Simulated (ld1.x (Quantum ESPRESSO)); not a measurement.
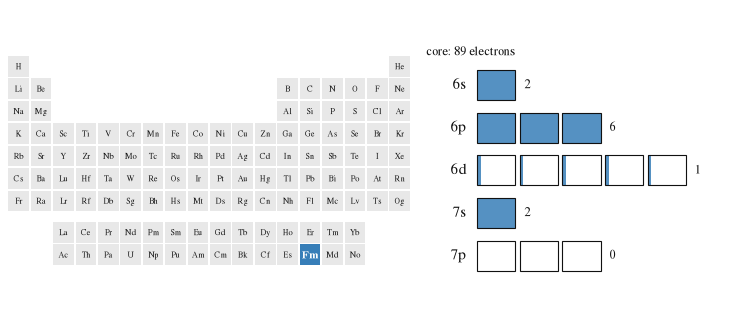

Left, the place of fermium in the periodic table; right, the valence shells of the reference configuration: a box for each of the 2l + 1 orbitals, shaded by the share of the shell that is filled, with the electron count at the right.

## Pseudopotential generation for Fm (part 1 of 2)

System: fermium (Fm, Z = 100), core [Xe] 4f14 5d10 5f11, reference valence 6s2 6p6 6d1 7s2 7p0, valence charge 11.
Method: PAW potential, PBE, fully relativistic, made with ld1.x (Quantum ESPRESSO) 7.5.

Key numbers:

- outcome: generated; ld1.x warns of wrong node counts
- configuration tests: test run stopped at test 1 of 7 (negative rho)
- range over which the phases arctan(r u′/u) at the test radius agree within 0.05 rad (a looser test near the poles than one of phase shifts): p3/2: between about -1.8 and 0.2 Ry; d3/2: over the whole range computed; d5/2: over the whole range computed; s: not judged; p1/2: not judged
- hardware: 1 CPU thread, shared host
- wall time: 2.8 s

Notes:

No test for ghost states or cutoffs was run on this potential, so its soundness isn't shown. ld1.x warns that it found 0 nodes in place of 1 for 7p. It picks states by counting nodes, so it can end on another state than the one meant. The reference test prints no difference at all for 7p, which can mean that ld1.x kept the all-electron value without solving for the state. The open f shell is frozen into the core, so the potential fits one valence alone and carries no f magnetism.

Input file:
```
 &input
   title='Fm', zed=100., rel=2, dft='PBE', iswitch=3,
   config='[Rn] 5f11 6d1 7s2 7p0', rel_dist='average',
   nld=5, rlderiv=3.65, eminld=-7.0, emaxld=5.0, deld=0.02
 /
 &inputp
   pseudotype=3, lpaw=.true., tm=.true., lloc=-1, rcloc=3.00,
   nlcc=.true., new_core_ps=.true.,
   which_augfun='BESSEL', rmatch_augfun=2.15,
   file_pseudopw='Fm.UPF', file_wfcaegen='ae.wfc', file_wfcncgen='nc.wfc', file_beta='beta', file_chi='chi', file_wfcusgen='us.wfc'
 /
6
6S  1  0   2.00   0.00  2.30  2.60  0.0
7S  2  0   2.00   0.00  2.30  2.60  0.0
6P  2  1   6.00   0.00  3.20  3.35  0.0
7P  3  1   0.00   0.00  3.20  3.35  0.0
6D  3  2   1.00   0.00  1.54  1.64  0.0
6D  3  2   0.00   1.35  1.54  1.64  0.0
 &test
   configts(1)='6s2 6p6 6d1 7s2 7p0'
 /
```

Input of the test run:
```
 &input
   title='Fm', zed=100., rel=2, dft='PBE', iswitch=2,
   config='[Rn] 5f11 6d1 7s2 7p0', rel_dist='average'
 /
 &test
   file_pseudo='Fm.UPF', nconf=8,
   configts(1)='6s2 6p6 6d1 7s2 7p0',
   configts(2)='6s2 6p6 6d1 7s1 7p0',
   configts(3)='6s2 6p6 6d1 7s0 7p0',
   configts(4)='6s2 6p6 6d0 7s0 7p0',
   configts(5)='6s2 6p5 6d1 7s2 7p0',
   configts(6)='6s2 6p6 6d1 7s1 7p1',
   configts(7)='6s1 6p6 6d1 7s2 7p0',
   configts(8)='6s2 6p6 6d1 7s1.5 7p0'
 /
```

Launched with:
```bash
ld1.x < Fm.in > Fm.out
```

Output:
```
     Program LD1 v.7.5
 classical turning point too close to mesh           7           0          -1
 classical turning point too close to mesh           7           1           1
 classical turning point too close to mesh           7           1          -2
     --------------------------- All-electron run ----------------------------

     Fm
     dirac relativistic calculation

     atomic number is100.00
     dft =PBE   lsd =0 sic =0 latt =0  beta=0.20 tr2=1.0E-14
     Exchange-correlation= PBE
                           (   1   4   3   4   0   0   0)
     mesh =1297 r(mesh) =  98.97129 a.u. xmin = -7.00 dx = 0.01250
     1 Ry =  13.60569312 eV, c = 137.03599908

     n l j   nl                  e(Ry)          e(Ha)          e(eV)
     Spin orbit split results
     1 0 0.5 1S 1( 2.00)    -10478.9000     -5239.4500   -142572.6980
     2 0 0.5 2S 1( 2.00)     -2022.0166     -1011.0083    -27510.9367
     2 1 0.5 2P 1( 2.00)     -1953.5150      -976.7575    -26578.9260
     2 1 1.5 2P 1( 4.00)     -1523.0826      -761.5413    -20722.5938
     3 0 0.5 3S 1( 2.00)      -523.7393      -261.8696     -7125.8360
     3 1 0.5 3P 1( 2.00)      -492.8613      -246.4306     -6705.7193
     3 1 1.5 3P 1( 4.00)      -391.5073      -195.7537     -5326.7288
     4 0 0.5 4S 1( 2.00)      -139.8864       -69.9432     -1903.2509
     4 1 0.5 4P 1( 2.00)      -125.6904       -62.8452     -1710.1048
     4 1 1.5 4P 1( 4.00)       -98.1748       -49.0874     -1335.7362
     3 2 1.5 3D 1( 4.00)      -344.8028      -172.4014     -4691.2807
     3 2 2.5 3D 1( 6.00)      -325.3721      -162.6860     -4426.9124
     5 0 0.5 5S 1( 2.00)       -32.3927       -16.1963      -440.7248
     5 1 0.5 5P 1( 2.00)       -26.5616       -13.2808      -361.3889
     5 1 1.5 5P 1( 4.00)       -19.4325        -9.7162      -264.3925
     4 2 1.5 4D 1( 4.00)       -76.2952       -38.1476     -1038.0491
     4 2 2.5 4D 1( 6.00)       -71.4213       -35.7106      -971.7360
     6 0 0.5 6S 1( 2.00)        -4.6957        -2.3479       -63.8887
     5 2 1.5 5D 1( 4.00)       -11.0263        -5.5132      -150.0207
     5 2 2.5 5D 1( 6.00)        -9.9716        -4.9858      -135.6711
     4 3 2.5 4F 1( 6.00)       -42.5920       -21.2960      -579.4937
     4 3 3.5 4F 1( 8.00)       -41.2383       -20.6191      -561.0753
     6 1 0.5 6P 1( 2.00)        -2.9474        -1.4737       -40.1017
     6 1 1.5 6P 1( 4.00)        -1.8197        -0.9098       -24.7582
     5 3 2.5 5F 1( 4.71)        -0.7832        -0.3916       -10.6558
     5 3 3.5 5F 1( 6.29)        -0.6316        -0.3158        -8.5939
     6 2 1.5 6D 1( 0.40)        -0.1476        -0.0738        -2.0081
     6 2 2.5 6D 1( 0.60)        -0.1027        -0.0513        -1.3971
     7 0 0.5 7S 1( 2.00)        -0.3592        -0.1796        -4.8866
     7 1 0.5 7P 1( 0.00)        -0.1247        -0.0623        -1.6963
     7 1 1.5 7P 1( 0.00)        -0.0702        -0.0351        -0.9554
     Averaged results
     1 0     1S 1( 2.00)    -10478.9000     -5239.4500   -142572.6980
     2 0     2S 1( 2.00)     -2022.0166     -1011.0083    -27510.9367
     2 1     2P 1( 6.00)     -1666.5600      -833.2800    -22674.7046
     3 0     3S 1( 2.00)      -523.7393      -261.8696     -7125.8360
     3 1     3P 1( 6.00)      -425.2920      -212.6460     -5786.3923
     4 0     4S 1( 2.00)      -139.8864       -69.9432     -1903.2509
     4 1     4P 1( 6.00)      -107.3467       -53.6733     -1460.5257
     3 2     3D 1(10.00)      -333.1443      -166.5722     -4532.6597
     5 0     5S 1( 2.00)       -32.3927       -16.1963      -440.7248
     5 1     5P 1( 6.00)       -21.8089       -10.9044      -296.7246
     4 2     4D 1(10.00)       -73.3709       -36.6854      -998.2613
     6 0     6S 1( 2.00)        -4.6957        -2.3479       -63.8887
     5 2     5D 1(10.00)       -10.3935        -5.1968      -141.4110
     4 3     4F 1(14.00)       -41.8184       -20.9092      -568.9689
     6 1     6P 1( 6.00)        -2.1956        -1.0978       -29.8727
     5 3     5F 1(11.00)        -0.6966        -0.3483        -9.4776
     6 2     6D 1( 1.00)        -0.1207        -0.0603        -1.6415
     7 0     7S 1( 2.00)        -0.3592        -0.1796        -4.8866
     7 1     7P 1( 0.00)        -0.0884        -0.0442        -1.2024

     final scf error:  3.9E-15 reached in  33 iterations

     Etot =  -69845.964366 Ry,  -34922.982183 Ha, -950302.757040 eV

     Ekin =   90598.317590 Ry,   45299.158795 Ha, 1232652.906585 eV
     Encl = -185008.931708 Ry,  -92504.465854 Ha,-2517174.749829 eV
     Eh   =   25687.249875 Ry,   12843.624937 Ha,  349492.838971 eV
     Exc  =   -1122.600123 Ry,    -561.300061 Ha,  -15273.752767 eV

     normalization and overlap integrals

     s(1S/1S) =  1.000000  <r> =   0.0120  <r2> =    0.0002  r(max) =   0.0069
     s(2S/2S) =  1.000000  <r> =   0.0494  <r2> =    0.0030  r(max) =   0.0421
     s(2P/2P) =  1.000000  <r> =   0.0395  <r2> =    0.0020  r(max) =   0.0300
     s(2P/2P) =  1.000000  <r> =   0.0509  <r2> =    0.0032  r(max) =   0.0396
     s(3S/3S) =  1.000000  <r> =   0.1292  <r2> =    0.0193  r(max) =   0.1203
     s(3P/3P) =  1.000000  <r> =   0.1208  <r2> =    0.0172  r(max) =   0.1116
     s(3P/3P) =  1.000000  <r> =   0.1412  <r2> =    0.0232  r(max) =   0.1313
     s(4S/4S) =  1.000000  <r> =   0.2788  <r2> =    0.0879  r(max) =   0.2678
     s(4P/4P) =  1.000000  <r> =   0.2759  <r2> =    0.0869  r(max) =   0.2611
     s(4P/4P) =  1.000000  <r> =   0.3148  <r2> =    0.1126  r(max) =   0.2996
     s(3D/3D) =  1.000000  <r> =   0.1211  <r2> =    0.0172  r(max) =   0.0997
     s(3D/3D) =  1.000000  <r> =   0.1270  <r2> =    0.0188  r(max) =   0.1049
     s(5S/5S) =  1.000000  <r> =   0.5666  <r2> =    0.3592  r(max) =   0.5460
     s(5P/5P) =  1.000000  <r> =   0.5840  <r2> =    0.3833  r(max) =   0.5528
     s(5P/5P) =  1.000000  <r> =   0.6653  <r2> =    0.4971  r(max) =   0.6265
     s(4D/4D) =  1.000000  <r> =   0.3084  <r2> =    0.1096  r(max) =   0.2850
     s(4D/4D) =  1.000000  <r> =   0.3195  <r2> =    0.1174  r(max) =   0.2959
     s(6S/6S) =  1.000000  <r> =   1.2426  <r2> =    1.7267  r(max) =   1.1415
     s(5D/5D) =  1.000000  <r> =   0.7268  <r2> =    0.5999  r(max) =   0.6669
     s(5D/5D) =  1.000000  <r> =   0.7544  <r2> =    0.6464  r(max) =   0.6923
     s(4F/4F) =  1.000000  <r> =   0.3022  <r2> =    0.1062  r(max) =   0.2484
     s(4F/4F) =  1.000000  <r> =   0.3075  <r2> =    0.1098  r(max) =   0.2515
     s(6P/6P) =  1.000000  <r> =   1.3821  <r2> =    2.1517  r(max) =   1.2304
     s(6P/6P) =  1.000000  <r> =   1.6577  <r2> =    3.1082  r(max) =   1.4475
     s(5F/5F) =  1.000000  <r> =   1.0619  <r2> =    1.3808  r(max) =   0.8145
     s(5F/5F) =  1.000000  <r> =   1.0995  <r2> =    1.4921  r(max) =   0.8248
     s(6D/6D) =  1.000000  <r> =   3.0302  <r2> =   11.4166  r(max) =   2.0799
     s(6D/6D) =  1.000000  <r> =   3.4067  <r2> =   14.6252  r(max) =   2.2419
     s(7S/7S) =  1.000000  <r> =   3.6216  <r2> =   14.9168  r(max) =   3.0643
     s(7P/7P) =  1.000000  <r> =   4.9761  <r2> =   28.7766  r(max) =   3.9842
     s(7P/7P) =  1.000000  <r> =   6.2403  <r2> =   45.3723  r(max) =   4.9275

     ------------------------ End of All-electron run ------------------------

     --------------------- Generating PAW atomic setup --------------------

      Generating local potential from pseudized AE potential:
      Matching radius rcloc =   3.0000

      Local pseudo, rcloc= 2.989 Estimated cut-off energy=     2.75 Ry

      Computing core charge for nlcc:

       r > 1.14 : true rho core
      Core charge pseudized with two Bessel functions
      Integrated core pseudo-charge :  31.61

     Fully relativistic calculation: |psi|^2

     Wfc 6S LC norm =  0.99958514 SC norm =  0.00041486 missing  0.00000000
     Speed at rcutus      0.261 a.u.,  v/c =  0.001904,  (v/c)^2 = -0.00000362

     Wfc 7S LC norm =  0.99995672 SC norm =  0.00004192 missing  0.00000136
     Speed at rcutus      0.523 a.u.,  v/c =  0.003820,  (v/c)^2 =  0.00001459

     Wfc 6P LC norm =  0.99966750 SC norm =  0.00033249 missing  0.00000000
     Speed at rcutus      0.101 a.u.,  v/c =  0.000735,  (v/c)^2 = -0.00000054

     Wfc 6P LC norm =  0.99977112 SC norm =  0.00022883 missing  0.00000005
     Speed at rcutus      0.169 a.u.,  v/c =  0.001236,  (v/c)^2 = -0.00000153

     Wfc 7P LC norm =  0.99997895 SC norm =  0.00002095 missing  0.00000011
     Speed at rcutus      0.345 a.u.,  v/c =  0.002516,  (v/c)^2 =  0.00000633

     Wfc 7P LC norm =  0.99998676 SC norm =  0.00001136 missing  0.00000188
     Speed at rcutus      0.257 a.u.,  v/c =  0.001874,  (v/c)^2 =  0.00000351

     Wfc 6D LC norm =  0.99993044 SC norm =  0.00006955 missing  0.00000002
     Speed at rcutus      1.096 a.u.,  v/c =  0.007998,  (v/c)^2 =  0.00006397

     Wfc 6D LC norm =  0.99994488 SC norm =  0.00005272 missing  0.00000240
     Speed at rcutus      0.964 a.u.,  v/c =  0.007038,  (v/c)^2 =  0.00004953
      Wfc-us  6S rcutus= 2.572  Estimated cut-off energy=     8.97 Ry
      Wfc-us  7S rcutus= 2.572  Estimated cut-off energy=    18.14 Ry
      Wfc-us  6P rcutus= 3.387  Estimated cut-off energy=     8.10 Ry
      Wfc-us  6P rcutus= 3.387  Estimated cut-off energy=     7.80 Ry
      Wfc-us  7P rcutus= 3.387  Estimated cut-off energy=     6.31 Ry
      Wfc-us  7P rcutus= 3.387  Estimated cut-off energy=    14.58 Ry
      Wfc-us  6D rcutus= 1.640  Estimated cut-off energy=    39.89 Ry
      Wfc-us  6D rcutus= 1.640  Estimated cut-off energy=    39.49 Ry
      Wfc-us  6D rcutus= 1.640  Estimated cut-off energy=    41.86 Ry
      Wfc-us  6D rcutus= 1.640  Estimated cut-off energy=    41.25 Ry

     Required augmentation: BESSEL   radius:    2.150000
     Suggested rho cutoff for augmentation:  21.29 Ry

     Estimated PAW energy =-1184.046961 Ryd

     The PAW screened D coefficients
    -2.96551     0.73166     0.00000     0.00000     0.00000     0.00000
     0.00000     0.00000     0.00000     0.00000
     0.73166     0.15908     0.00000     0.00000     0.00000     0.00000
     0.00000     0.00000     0.00000     0.00000
     0.00000     0.00000    -2.83708     0.00000    -0.18554     0.00000
     0.00000     0.00000     0.00000     0.00000
     0.00000     0.00000     0.00000    -1.50717     0.00000     0.13607
     0.00000     0.00000     0.00000     0.00000
     0.00000     0.00000    -0.18554     0.00000     0.13825     0.00000
     0.00000     0.00000     0.00000     0.00000
     0.00000     0.00000     0.00000     0.13607     0.00000    -0.20285
     0.00000     0.00000     0.00000     0.00000
     0.00000     0.00000     0.00000     0.00000     0.00000     0.00000
    -0.30734     0.00000    -0.38110     0.00000
     0.00000     0.00000     0.00000     0.00000     0.00000     0.00000
     0.00000    -0.18672     0.00000    -0.26066
     0.00000     0.00000     0.00000     0.00000     0.00000     0.00000
    -0.38110     0.00000    -0.50296     0.00000
     0.00000     0.00000     0.00000     0.00000     0.00000     0.00000
     0.00000    -0.26066     0.00000    -0.38866

     The PAW descreened D coefficients (US)
    -0.70271    -0.38650     0.00000     0.00000     0.00000     0.00000
     0.00000     0.00000     0.00000     0.00000
    -0.38650    -1.45379     0.00000     0.00000     0.00000     0.00000
     0.00000     0.00000     0.00000     0.00000
     0.00000     0.00000     1.82920     0.00000     0.59505     0.00000
     0.00000     0.00000     0.00000     0.00000
     0.00000     0.00000     0.00000     2.02725     0.00000    -0.88380
     0.00000     0.00000     0.00000     0.00000
     0.00000     0.00000     0.59505     0.00000     0.00137     0.00000
     0.00000     0.00000     0.00000     0.00000
     0.00000     0.00000     0.00000    -0.88380     0.00000    -1.90600
     0.00000     0.00000     0.00000     0.00000
     0.00000     0.00000     0.00000     0.00000     0.00000     0.00000
    -0.14801     0.00000    -0.17867     0.00000
     0.00000     0.00000     0.00000     0.00000     0.00000     0.00000
     0.00000    -0.05075     0.00000    -0.05685
     0.00000     0.00000     0.00000     0.00000     0.00000     0.00000
    -0.17867     0.00000    -0.24488     0.00000
     0.00000     0.00000     0.00000     0.00000     0.00000     0.00000
     0.00000    -0.05685     0.00000    -0.08381

     ------------------- End of pseudopotential generation -------------------

 classical turning point too close to mesh           7           0          -1
 classical turning point too close to mesh           7           1           1
 classical turning point too close to mesh           7           1          -2
```

(Continued in part 2.)
